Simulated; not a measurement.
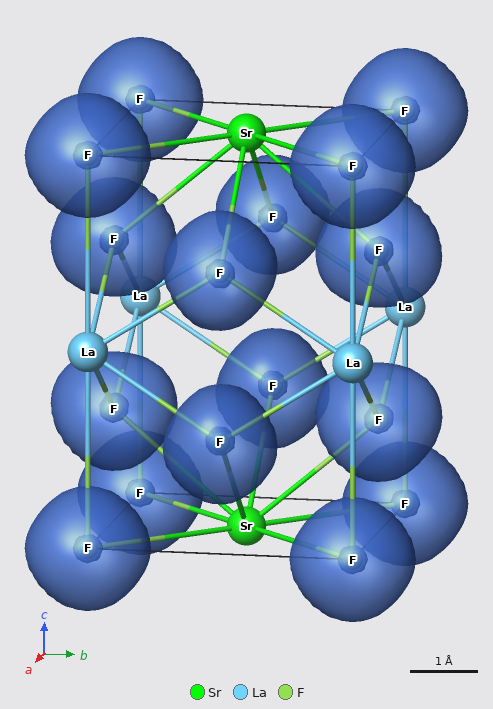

Figure. SrLaF₅. Isosurface of the electron localisation function at 0.6 (blue), seen slightly off an axis. Only the valence region is drawn (cores and ρ < 0.01 e/Å³ removed). Sticks mark near contacts.

Space group P4/mmm; a cell that goes back to a database of computed crystals (as listed there, or changed since), not necessarily the ambient phase; started from the MgPPd5-123 prototype, which need not be the ambient phase.

Theory: DFT, r2SCAN+rVV10, plane waves, PAW.

Core electrons are frozen (PAW), and the valence fields are smoothed inside the atomic spheres.

```xyz
7
Lattice="4.0530 0.0000 0.0000 0.0000 4.0530 0.0000 0.0000 0.0000 6.0383" Properties=species:S:1:pos:R:3 pbc="T T T"
Sr    2.0265    2.0265    0.0000
La    0.0000    0.0000    3.0191
F     0.0000    2.0265    1.7195
F     0.0000    2.0265    4.3188
F     2.0265    0.0000    1.7195
F     2.0265    0.0000    4.3188
F     0.0000    0.0000    0.0000
```

Describe the localisation domains.

Answer. The ELF exceeds this value in five regions wrapped around F (the valence shell of each), counted in one cell of 7 atoms. Regions shared between cells count once. Profiles from the grid: La–F (2.41 Å): the ELF is about 0.25 at the midpoint and 0.10 at its lowest between the atoms: a largely ionic contact. Sr–F (2.66 Å): the ELF is about 0.05 at the midpoint (an ionic contact with no shared pair).

Timing: the r2SCAN+rVV10 single point behind this (7 atoms in its input) needed 14 s of wall time on 4 threads of Arm Neoverse V1, with a peak memory of 0.82 GiB. Launch command: `dft run input.yaml --threads 4 --pin off --max-ram 4608MiB --backend cpu --events-out ev --progress --plain --runs-dir out`. The host was shared with other jobs. The program was a development build.
